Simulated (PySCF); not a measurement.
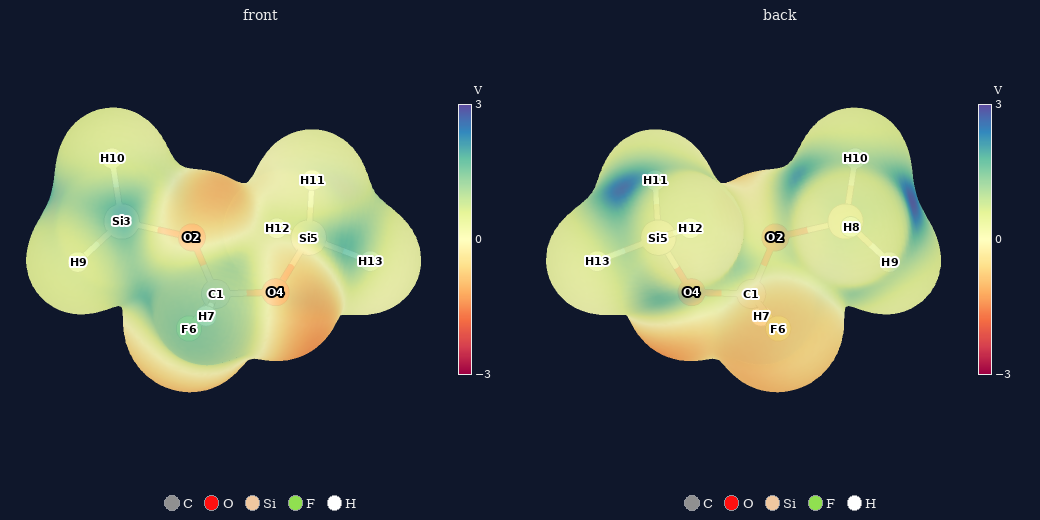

CH₇FO₂Si₂ (SMILES FC(O[SiH3])O[SiH3]). The electrostatic potential painted on the density surface at 0.004 e/bohr³, seen from the front and from behind; the colour scale runs from red (negative) to blue (positive).

Geometry: PBE0-D3(BJ)/def2-SVP.

Computed with PySCF 2.14.0, PBE0/pcSseg-1, SCF density, gas phase, non-relativistic.

Input file:

```
{"job": {"kind": "nmr", "xc": "PBE0", "basis": "pcSseg-1"}, "charge": 0, "multiplicity": 1}
C      0.238143    -0.827662     0.810451
O     -0.569490     0.238316     0.500500
Si    -2.133666     0.110143    -0.130172
O      1.536507    -0.501276     0.643490
Si     2.036970     0.685717    -0.458984
F     -0.093770    -1.872567    -0.025674
H      0.069637    -1.186653     1.841337
H     -2.109181    -0.282620    -1.565505
H     -2.919694    -0.878096     0.662672
H     -2.701197     1.475200     0.021342
H      1.756015     2.054127     0.055632
H      1.393464     0.494282    -1.789961
H      3.504960     0.473911    -0.558130
```

Command:

```sh
OMP_NUM_THREADS=1 python cluster_run.py task.json out
```

Where is the surface potential most negative and most positive?

The most negative region (about −1.3 V) lies over O4, the most positive (about +2.6 V) over Si3 and Si5. O4 is a likely acceptor of a hydrogen bond.

What dipole moment does the calculation give?

Its dipole moment is 1.39 D.

Run time: the PBE0/pcSseg-1 NMR shielding run behind this (13 atoms in its input) took 22 s of wall time on one thread of Arm Neoverse V1, with a peak memory of 0.88 GiB. The host was shared with other jobs.
